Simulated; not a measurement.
**Single-point calculation of CH$_{5}$GaN**

System: CH$_{5}$GaN, multiplicity 2.
Method: PBE/def2-TZVP, UKS.

The geometry was optimised with B3LYP/def2-SVP.

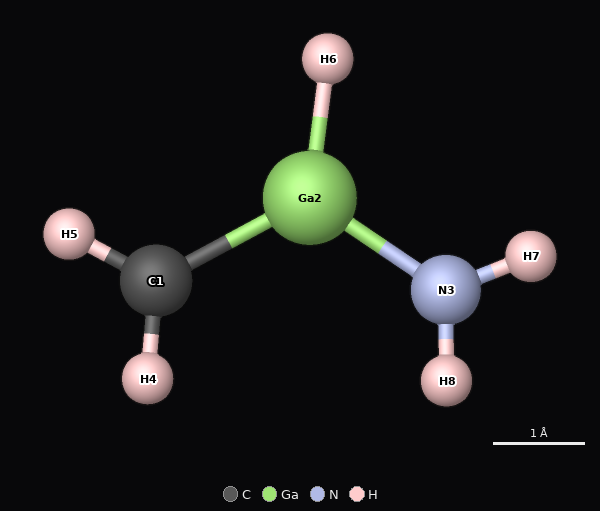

*The input geometry (ball-and-stick view, seen on its broad side; atoms are numbered from 1 in the order of the input). Sticks mark near contacts.*

The input
```yaml
crystal:
  periodic: [false, false, false]
  atoms:
    - {symbol: C, position_ang: [-0.061391, 0.808666, -1.246994]}
    - {symbol: Ga, position_ang: [0.720286, -0.518879, -0.069035]}
    - {symbol: "N", position_ang: [-0.173561, -0.891823, 1.478809]}
    - {symbol: H, position_ang: [-0.999491, 1.334496, -1.026981]}
    - {symbol: H, position_ang: [0.393324, 1.106450, -2.199785]}
    - {symbol: H, position_ang: [2.050815, -1.300790, -0.326200]}
    - {symbol: H, position_ang: [0.140930, -1.566823, 2.168004]}
    - {symbol: H, position_ang: [-1.044611, -0.454796, 1.762282]}
basis:
  gaussian:
    orbitals: def2-TZVP
magnetization:
  spin_polarized: true
  initial_magnetization: 1
hamiltonian:
  xc: {name: PBE}
```

Run as:
```bash
dft run in.yaml --threads 1 --pin off --max-ram 3480MiB --events-out events.jsonl --progress --plain --runs-dir runs
```

Log
```
Functional definition: PBE
  name "PBE"
  parameter kappa = 0.804
  parameter beta = 0.06672455060314922
  exchange = pbe_x(kappa = kappa, mu = beta*pi^2/3)
  correlation = pbe_c(beta = beta)
923 factors; their error is unknown
mean field evaluation 1: about -54958.7894 eV, gradient 6.6e1 eV
mean field evaluation 2: about -54898.2606 eV, gradient 1.2e2 eV
mean field evaluation 4: about -54973.6023 eV, gradient 1.7e1 eV
mean field evaluation 8: about -54974.9267 eV, gradient 9.5e-2 eV
mean field evaluation 16: about -54974.8979 eV, gradient 1.9e-4 eV
mean field -54974.89792231 eV, -2020.2902353208 hartree, gradient 2.7e-5 eV, S^2 0.754163; 0 other end points of the search recorded, 0 dependent functions left out
reference -54974.89796135 eV, -2020.2902367554 hartree; 25, 24 occupied and 115, 116 virtual orbitals, 923 factors
Total energy: -54974.89796135 eV, -2020.2902367554 hartree
```

Key numbers

```csv
quantity,value
outcome,converged
total energy,−2020.290237 hartree
basis functions,140
⟨S²⟩,0.754
SCF solution under orbital rotations,stable
hardware,"1 thread of Intel Xeon @ 2.50GHz (Skylake/Cascade Lake), 128 GiB of memory available, shared host"
wall time,4.8 s
peak memory,0.19 GiB
```
